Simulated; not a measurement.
# Cu_B in BN: formation energy and charge states

Cu on a B site (Cu_B) in BN (P6₃mc), in a supercell of 128 atoms. The energies are r²SCAN results of an electronic-structure code. Formation energies are given with chemical potentials of the pure elements. For B that is the B-rich limit. Other conditions shift all charge states alike, by an amount that depends on the compounds of Cu too. The solid line is the lowest formation energy, dotted lines continue each charge state, and the slope is the charge.

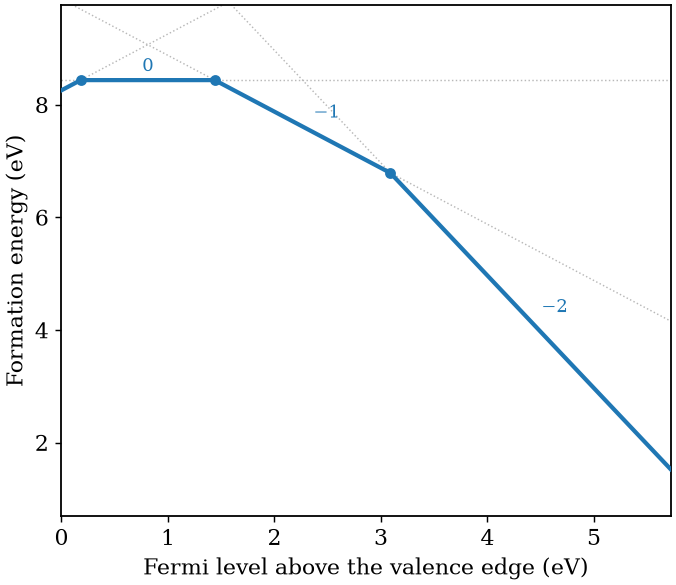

As the Fermi level rises through the gap, the lowest state goes +1 → 0 → −1 → −2. The transition levels are ε(+1/0) = 0.18 eV, ε(0/−1) = 1.44 eV and ε(−1/−2) = 3.09 eV, counted from the valence edge. ε(+1/0) lies so close to a band edge that a cell of 128 atoms can't tell it from a shallow level.

Charge states from +1 to −2 were run. The corrections for finite cell size reach 0.85 eV. The gap is 5.72 eV in r²SCAN, as a rule still less than the measured one. Cu is taken from the pure element. If one of its compounds is more stable under these conditions, the defect costs more, by the same amount in every charge state.

Values given without a source come from calculations.

Measured cost of this study's runs, whether or not they are used above, all on 4 threads of Arm Neoverse V2, shared host:

| run | level | formula | atoms | charge | k-mesh | cutoff | runs | wall time |
| --- | --- | --- | --- | --- | --- | --- | --- | --- |
| relaxation of atoms | r2SCAN | CuB63N64 | 128 | -2 | 1×1×1 | 500 eV | 1 | 3.1 min |
| relaxation of atoms | r2SCAN, spin-polarised | CuB63N64 | 128 | -1 | 1×1×1 | 500 eV | 1 | 12 min |
| relaxation of atoms | r2SCAN | CuB63N64 | 128 | 0 | 1×1×1 | 500 eV | 1 | 5.6 min |
| relaxation of atoms | r2SCAN, spin-polarised | CuB63N64 | 128 | 0 | 1×1×1 | 500 eV | 1 | 8.2 min |
| relaxation of atoms | r2SCAN, spin-polarised | CuB63N64 | 128 | +1 | 1×1×1 | 500 eV | 2 | 6.8 to 8.3 min each |
| relaxation of atoms | r2SCAN | BN | 16 | 0 | 2×2×2 | 500 eV | 1 | 3.4 s |
| SCF and bands | r2SCAN | BN | 4 | 0 | 12×12×7 | 500 eV | 2 | 4.1 s each |
| SCF, from a saved state | r2SCAN | CuB63N64 | 128 | -2 | 2×2×2 | 500 eV | 1 | 2.8 min |
| SCF, from a saved state | r2SCAN | CuB63N64 | 128 | 0 | 2×2×2 | 500 eV | 5 | 3.1 to 3.5 min each |
| SCF and fields at the nuclei, from a saved state | r2SCAN, spin-polarised | CuB63N64 | 128 | -1 | 2×2×2 | 500 eV | 1 | 6.1 min |
| SCF and fields at the nuclei, from a saved state | r2SCAN, spin-polarised | CuB63N64 | 128 | 0 | 2×2×2 | 500 eV | 1 | 7 min |
| SCF and fields at the nuclei, from a saved state | r2SCAN, spin-polarised | CuB63N64 | 128 | +1 | 2×2×2 | 500 eV | 2 | 7.3 to 7.8 min each |
| SCF | r2SCAN | BN | 16 | 0 | 4×4×4 | 500 eV | 1 | 4.6 s |
| place-levels (post-processing) | r2SCAN | CuB63N64 | 128 | 0 | – | – | 1 | 0.77 s |

Each time is that of one step. Some steps read the files of earlier runs, which need not all be listed here.
